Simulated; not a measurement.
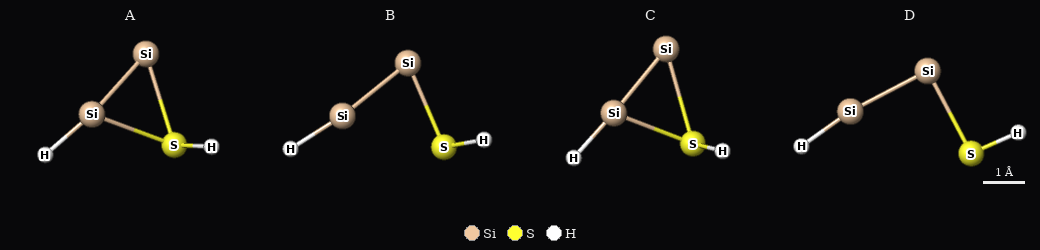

4 geometries from one relaxation of Si$_{2}$H$_{2}$S, in shuffled order. The picture is a ball-and-stick view, seen face on.

Level of theory: RKS PBE0-D4/def2-TZVP. Set-up: force threshold 0.005 eV/Å; at most 200 steps.

Q: Order the frames from highest to lowest energy.

A: D, B, A, C. They are steps 0, 3, 5, 16, at +30.5 kcal/mol, +19.2 kcal/mol, +3.11 kcal/mol relative to the last. The atom that moves furthest after the best rigid fit is an H atom (1.09 Å). By element the largest moves are H 1.09 Å, Si 0.62 Å, S 0.59 Å. Near-neighbour distances that change, for instance: S–Si 3.176 → 2.223 Å, S–Si 2.299 → 2.422 Å, H–S 1.324 → 1.353 Å, Si–Si 2.170 → 2.152 Å. Among the angles between lasting bonds that change: Si–Si–S 90.5° → 57.8°, Si–S–H 93.2° → 104.6°, Si–Si–H 172.0° → 167.0°. Groups turn about S–Si by about 60°. Over 15 accepted moves (16 points after the start) the energy falls by 30.5 kcal/mol. Largest force component: 1 eV/Å at the start, 0.002 eV/Å at the end. The line search rejected the trial step at point 13 of the run.

Timing: the PBE0-D4/def2-TZVP relaxation behind this (5 atoms in its input) needed 34 s on 2 threads of Arm Neoverse V2. Launch command: `dft run in.yaml --threads 2 --pin off --events-out ev --progress --plain --max-ram 4352MiB`. The host was shared, so the time is rough. The program was a development build.
